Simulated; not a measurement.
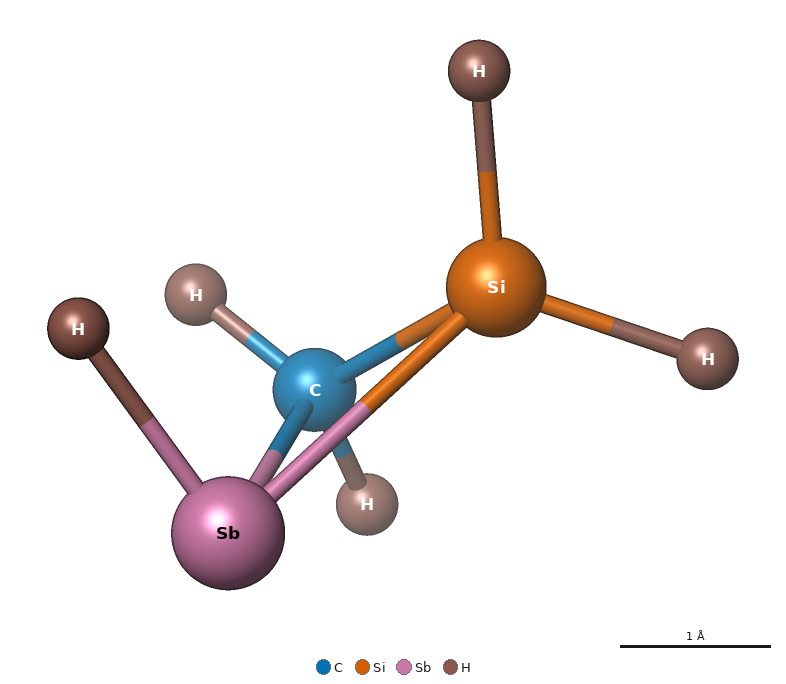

Distant atoms are faded towards the background colour. Computed geometry: PBE-D4/def2-SVP optimisation. No frequency run is at hand to confirm it as a minimum. Masses are those of the most abundant isotopes; constants are for the rigid equilibrium geometry.

Question: What kind of rotor is it, and what are its rotational constants in GHz?

Answer: An asymmetric top (C1): A = 11.8, B = 2.64, C = 2.31 GHz. Ray's parameter κ is −0.93, close to the prolate limit.

Cost: the run behind this (8 atoms in its input) needed 12 s of wall time on 2 threads of Intel Xeon 6975P-C. The host was shared, and the program was a development build.
